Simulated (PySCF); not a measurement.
# C₅H₈OS: what the fields show

```xyz
15

C    -2.1418    1.3270   -1.1195
C    -1.2671    0.4430   -0.6497
C    -1.0925    0.1722    0.7593
C    -0.1731   -0.6557    1.2472
S     0.9794   -1.5902    0.2030
C     2.2384   -0.2250    0.1931
O     1.5242   -2.6304    1.0733
H    -2.7701    1.9049   -0.4612
H    -2.2611    1.5046   -2.1740
H    -0.6449   -0.1271   -1.3262
H    -1.7587    0.6979    1.4334
H    -0.0661   -0.8784    2.2971
H     3.1166   -0.5943   -0.3263
H     1.8176    0.6268   -0.3284
H     2.4948    0.0327    1.2146
```

Geometry: GFN2-xTB.

The calculation used PBE0/def2-SVPD, SCF density, gas phase (PySCF).

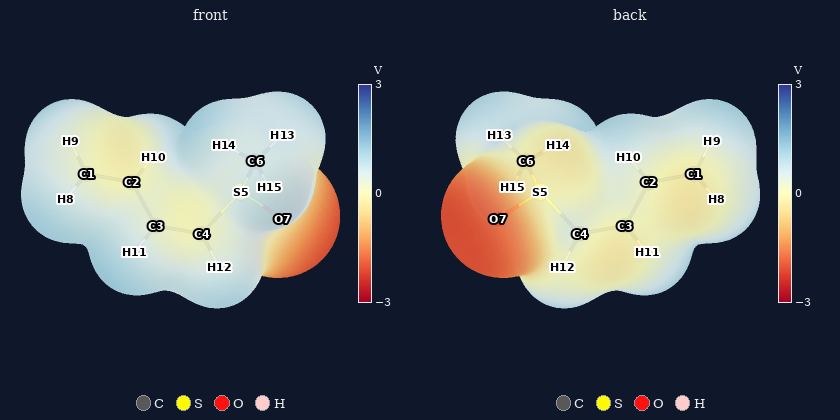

Figure 1. The molecular electrostatic potential painted on the density surface at 0.002 e/bohr³, seen from the front and from behind; the colour scale runs from red (negative) to blue (positive).

> Which sites attract a positive test charge, and which a negative one?

A positive charge is drawn to the negative regions and a negative charge to the positive ones. The most negative region (about −2.1 V, or −48 kcal/mol for a unit charge) lies over O7, the most positive (about +1.2 V, or +28 kcal/mol for a unit charge) over H8 and H11. O7 is a likely acceptor of a hydrogen bond.

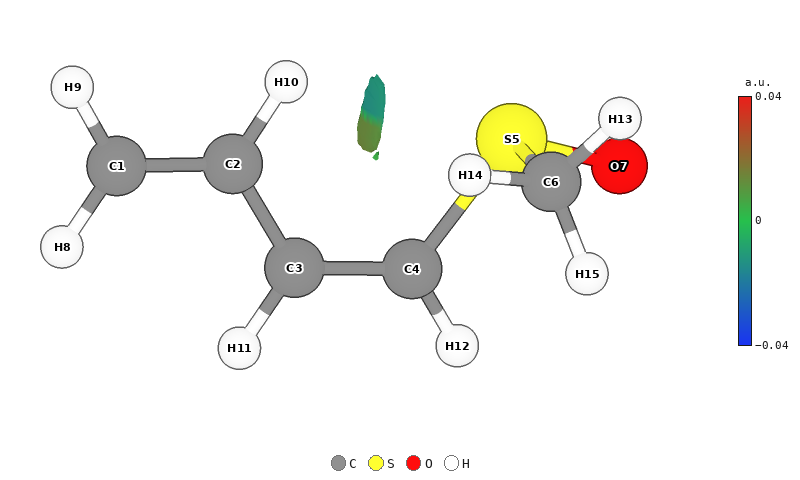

Figure 2. Non-covalent interaction (NCI) plot: the surface where the reduced density gradient is 0.4, for densities under 0.05 a.u., coloured by sign(λ₂)ρ; seen at an oblique angle.

> What holds or crowds the atoms apart from the covalent bonds?

Between H10 and C2 on one side and S5 on the other: a weak contact, attractive (blue-green) on one side and crowded (olive to red) on the other.

Timing: the TDDFT PBE0/def2-SVPD run behind this (15 atoms in its input) took 81 s (wall time) on one thread of Intel Xeon at 2.5 GHz, with a peak memory of 0.88 GiB. The host was shared with other jobs.
